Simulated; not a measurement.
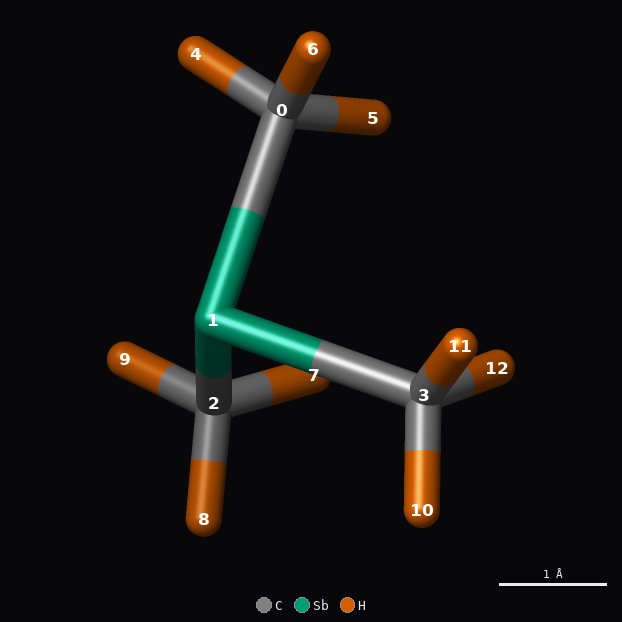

Starting geometry of the run. Atoms are numbered from 0, in the order of the input.

The calculation was set up as follows.

```yaml
crystal:
  periodic: [false, false, false]
  atoms:
    - {symbol: C, position_ang: [-0.618315, 1.607866, -0.610353]}
    - {symbol: Sb, position_ang: [0.663605, -0.087150, -0.979955]}
    - {symbol: C, position_ang: [1.540202, -0.073392, 0.990925]}
    - {symbol: C, position_ang: [-0.841675, -1.552101, -0.488992]}
    - {symbol: H, position_ang: [-0.022609, 2.521221, -0.584815]}
    - {symbol: H, position_ang: [-1.133639, 1.485004, 0.343306]}
    - {symbol: H, position_ang: [-1.354152, 1.694234, -1.410866]}
    - {symbol: H, position_ang: [0.757846, 0.009901, 1.746637]}
    - {symbol: H, position_ang: [2.101124, -0.995110, 1.150751]}
    - {symbol: H, position_ang: [2.224258, 0.771136, 1.083559]}
    - {symbol: H, position_ang: [-0.379942, -2.535345, -0.390123]}
    - {symbol: H, position_ang: [-1.586405, -1.595467, -1.284752]}
    - {symbol: H, position_ang: [-1.329799, -1.285397, 0.449477]}
basis:
  gaussian: {orbitals: def2-SVP}
hamiltonian: {xc: {name: PBE}, dispersion: d4}
md: {timestep: 0.5 fs, n_steps: 20, ensemble: nve, temperature: 300, initial_velocities: maxwell_boltzmann, seed: 985}
```

It was started with:

```sh
dft run in.yaml --threads 4 --pin off --events-out ev --progress --plain --max-ram 10444MiB
```

Result (its end):

```
mean field -9787.75796670 eV, -359.6934708955 hartree, gradient 2.4e-5 eV, S^2 0.000000; 1 other end points of the search recorded, 0 dependent functions left out
the calculation of the forces begins
reference -9787.75800275 eV, -359.6934722203 hartree; 25, 25 occupied and 88, 88 virtual orbitals, 1312 factors
md step    20: t =    10.00 fs  T =   239.8 K  F+E_penalty+E_count = -9788.03291288 eV  E_kin = 0.341008 eV  conserved = -9787.69190496 eV  (30 SCF iters)
Total energy: -9788.03294892 eV, -359.7035763059 hartree
Atom 0 at    -0.610805     1.618648    -0.563709 Å, force     0.317323     1.271655    -0.327072 eV/Å
Atom 1 at     0.666580    -0.087195    -0.997868 Å, force     0.162140    -0.351175     0.371639 eV/Å
Atom 2 at     1.514643    -0.079984     1.043650 Å, force     0.101787     0.246525     0.196805 eV/Å
Atom 3 at    -0.851471    -1.590290    -0.450437 Å, force     0.113498     1.728289    -0.215761 eV/Å
Atom 4 at     0.023748     2.557373    -0.553295 Å, force    -0.227075    -0.611388     0.033486 eV/Å
Atom 5 at    -1.174449     1.617385     0.388207 Å, force    -0.034242    -0.331118     0.038558 eV/Å
Atom 6 at    -1.303109     1.775728    -1.418958 Å, force    -0.101502    -0.156161     0.131659 eV/Å
Atom 7 at     0.678329    -0.043238     1.765977 Å, force    -0.155792     0.081231     0.004572 eV/Å
Atom 8 at     2.167816    -0.919031     1.364677 Å, force    -0.010077    -0.039165    -0.431023 eV/Å
Atom 9 at     2.091930     0.863495     1.141029 Å, force     0.020091    -0.062425     0.056504 eV/Å
Atom 10 at    -0.353954    -2.523067    -0.376131 Å, force     0.571766    -1.608211     0.003317 eV/Å
Atom 11 at    -1.634481    -1.562397    -1.204067 Å, force    -0.461014    -0.257889    -0.422690 eV/Å
Atom 12 at    -1.246770    -1.285455     0.516016 Å, force    -0.296902     0.089831     0.560007 eV/Å
Dipole moment:    -0.069584     0.024982     0.069853 e Å
```

The calculation finished and met its thresholds.

Timing: the calculation behind this (13 atoms in its input) needed 18 s (wall time) on 4 threads of Intel Xeon Platinum 8488C. The host was shared, and the program was a development build.
